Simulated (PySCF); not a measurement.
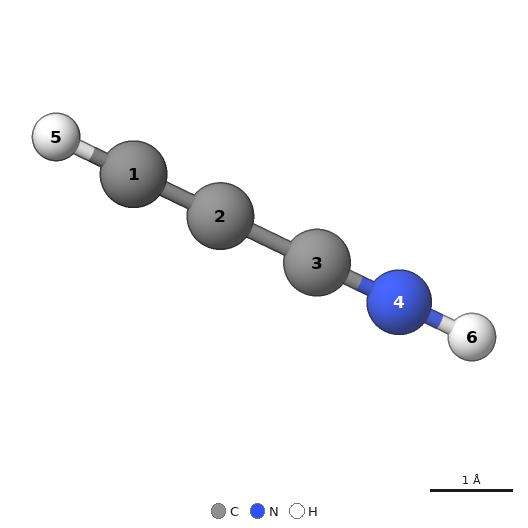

Atoms carry their numbers in the input. The species has charge +1 and is a spin singlet. The geometry was computed by an optimisation with PBE0-D3(BJ)/def2-SVP. No frequency run is at hand to confirm it as a minimum.

What are the angles C2–C1–H5, C1–C2–C3, C2–C3–N4, C3–N4–H6?

| angle | degrees |
| --- | --- |
| C2–C1–H5 | 180.0 |
| C1–C2–C3 | 180.0 |
| C2–C3–N4 | 180.0 |
| C3–N4–H6 | 179.8 |

The PBE0-D3(BJ)/def2-SVP geometry optimisation behind this (6 atoms in its input) needed 8.6 s on one thread of Arm Neoverse V1, with a peak memory of 0.27 GiB. The host was shared with other jobs.
